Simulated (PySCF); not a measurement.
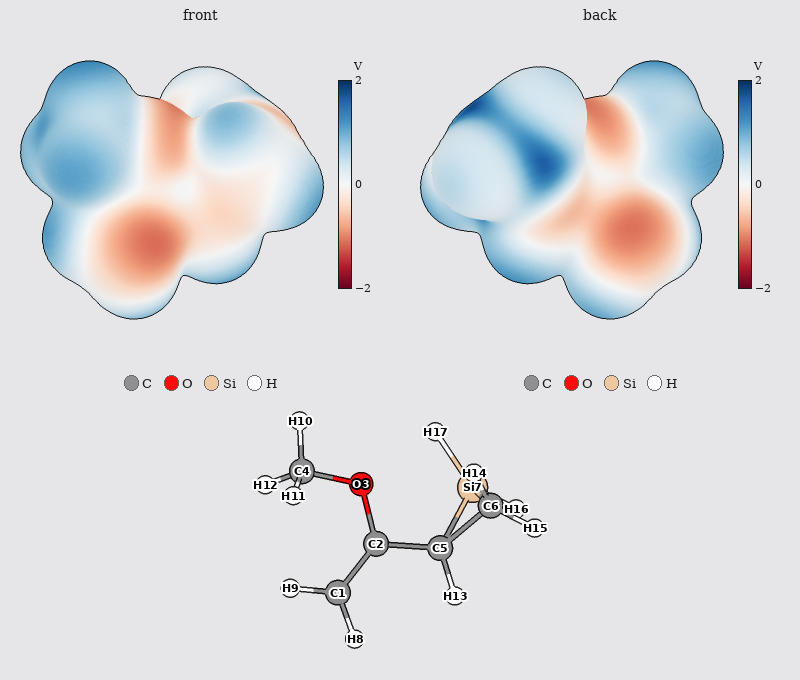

C5H10OSi. The electrostatic potential painted on the density surface at 0.004 e/bohr³, seen from the front and from behind; the colour scale runs from red (negative) to blue (positive). The bare structure is drawn below in the same view.

Geometry: PBE0-D3(BJ)/def2-SVP.

Computed with PySCF, wB97X-D/def2-SVPD, SCF density, gas phase.

Input

```
{"job": {"kind": "uv", "xc": "wB97X-D", "basis": "def2-SVPD", "ip": true, "dynamic": true}, "charge": 0, "multiplicity": 1}
C     -0.606402    -1.937018     0.113986
C     -0.192836    -0.658724     0.075129
O     -0.997985     0.411728    -0.125628
C     -2.367783     0.194050    -0.302836
C      1.213369    -0.234002     0.233547
C      1.514100     1.067977     1.003445
Si     1.936860     1.166152    -0.799530
H      0.122301    -2.726735     0.294787
H     -1.644687    -2.230456    -0.037567
H     -2.832906     1.178973    -0.437842
H     -2.815462    -0.301452     0.576680
H     -2.567454    -0.425914    -1.194649
H      1.891344    -1.067199     0.442778
H      0.627876     1.616496     1.338676
H      2.306749     1.014854     1.756847
H      3.358355     1.045084    -1.211543
H      1.068013     1.932213    -1.722909
```

Launched as:

```sh
OMP_NUM_THREADS=1 python probes_run.py task.json out
```

> Which sites attract a positive test charge, and which a negative one?

A positive charge is drawn to the negative regions and a negative charge to the positive ones. The most negative region (about −1.1 V) lies over C1 and O3, the most positive (about +1.6 V) over Si7.

> How polar is the molecule by this calculation?

Its dipole moment is 0.62 D.

Cost: the TDDFT wB97X-D/def2-SVPD run behind this (17 atoms in its input) needed 2.6 min of wall time on one thread of Arm Neoverse V1, with a peak memory of 1.2 GiB. The host was shared with other jobs, which can slow a run.
